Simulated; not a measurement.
## Electronic structure of C₂H₄ClGa (SMILES C=[CH][GaH][Cl]) in real space

The calculation's input:

```
crystal:
  periodic: [false, false, false]
  atoms:
    - {symbol: C, position_ang: [-0.449699, -0.755365, -1.609802]}
    - {symbol: C, position_ang: [-0.996678, -0.639186, -0.387394]}
    - {symbol: Cl, position_ang: [2.106807, 0.437314, 0.587087]}
    - {symbol: Ga, position_ang: [0.054970, -0.017513, 1.116102]}
    - {symbol: H, position_ang: [-2.055192, -0.904789, -0.259297]}
    - {symbol: H, position_ang: [0.602710, -0.503368, -1.792375]}
    - {symbol: H, position_ang: [-0.310135, 0.207708, 2.607765]}
    - {symbol: H, position_ang: [-1.024861, -1.104971, -2.477516]}
basis:
  gaussian: {orbitals: def2-TZVPD}
hamiltonian: {xc: pbe0}
output: {forces: true, orbitals: {seedname: orbitals}}
```

Command:

```sh
dft run input.yaml --threads 2 --pin off --max-ram 4350MiB --events-out events.jsonl --progress --plain --runs-dir runs
```

Geometry: r2SCAN-D4/def2-SVP.

These are results of isolated molecule in a Gaussian basis; Kohn-Sham density functional theory, functional PBE0, not measurements.

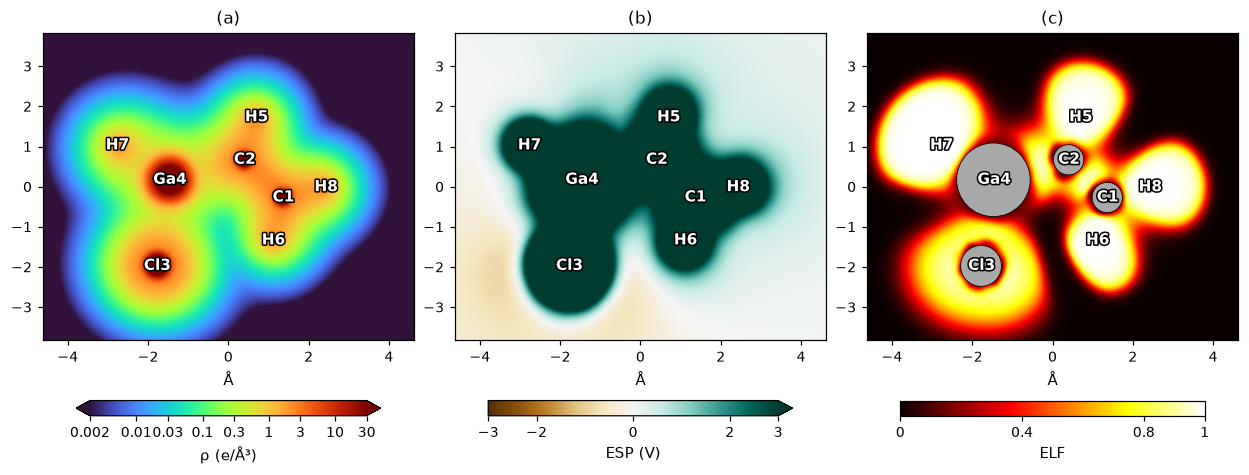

Figure 1. (a) electron density; (b) electrostatic potential; (c) ELF on the molecular plane. Grey discs cover the atomic cores in the ELF map.

**What does the map show?**

The section cuts through C, Cl, Ga and H sites. C–C (1.34 Å): ρ is about 2.3 e/Å³ halfway; the ELF peaks at about 0.95 between the atoms: a multiple bond. C–Ga (1.94 Å): ρ is about 0.83 e/Å³ halfway; the ELF peaks at about 0.90 in the valence shell of C, 0.7 Å from its nucleus, and is about 0.55 at the midpoint. Ga–Cl (2.17 Å): ρ is about 0.7 e/Å³ halfway; the ELF peaks at about 0.85 in the valence shell of Cl, 0.9 Å from its nucleus, and is about 0.60 at the midpoint. C–H (1.10 Å): ρ is about 2 e/Å³ halfway; the ELF climbs to about 1 towards the hydrogen, as it does in any bond to H (an ordinary covalent bond to hydrogen). Ga–H (1.55 Å): ρ at the midpoint is about 1 e/Å³; the ELF climbs to about 1 towards the hydrogen. The ELF also peaks beside Cl3, away from the bonds: lone-pair regions. In this plane, outside the dense part of the molecule, the potential is most negative (−0.8 V) near Cl3.

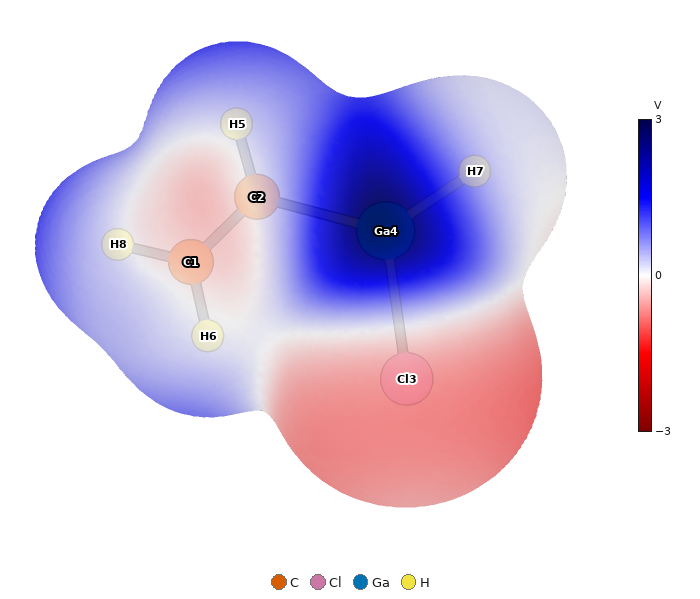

Figure 2. The electrostatic potential painted on the density surface at 0.002 e/bohr³, seen at a tilt; the colour scale runs from red (negative) to blue (positive).

**Where is the surface potential most negative and most positive?**

The most negative region (about −0.8 V) lies over Cl3, the most positive (about +2.9 V) over Ga4.

**How polar is the molecule by this calculation?**

Its dipole moment is 2.51 D.

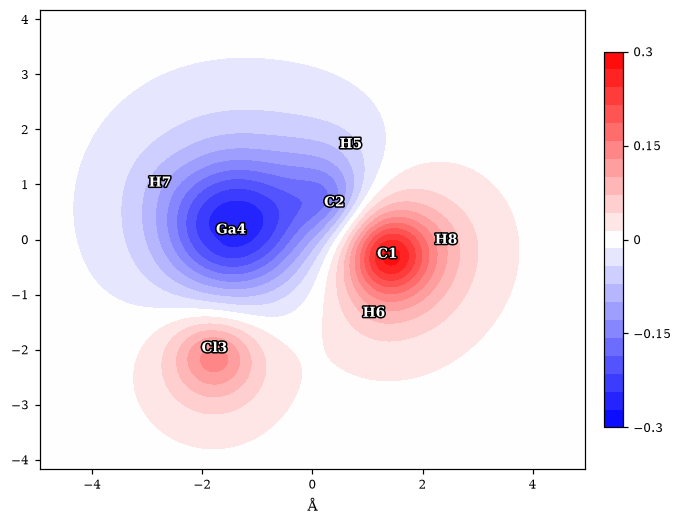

Figure 3. The LUMO on a plane 0.8 Å above the molecular plane (values in Å⁻³ᐟ²; the overall sign is arbitrary).

**What is the character of this orbital?**

By Hirshfeld shares it lies mainly on Ga4 (about 55 %), C1 (about 20 %) and C2 (about 10 %); it changes sign across the molecular plane (π type); π-antibonding (a node) across C1–C2. Its energy is −1.91 eV.

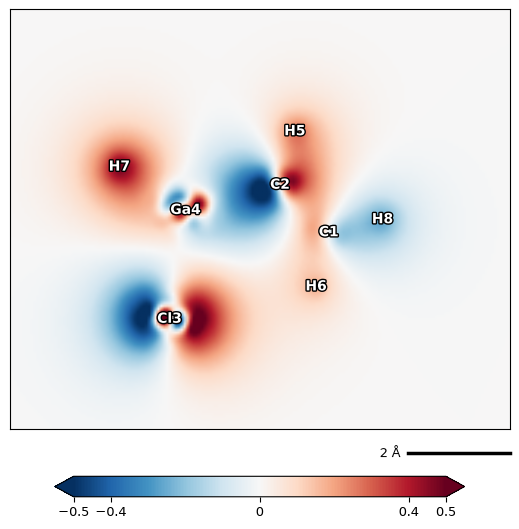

Figure 4. The HOMO on the molecular plane (values in Å⁻³ᐟ²; the overall sign is arbitrary).

**What is the character of this orbital?**

It lies mainly on Cl3 (about 40 %), C2 (about 20 %), Ga4 (about 15 %) and H7 (about 10 %); it is symmetric in the molecular plane (an in-plane orbital: σ, lone-pair or in-plane π type). Its energy is −8.29 eV.

Run time: the run behind this (8 atoms in its input) took 7.8 s of wall time on 2 threads of Arm Neoverse V1. The host was shared with other jobs. The program was a development build.
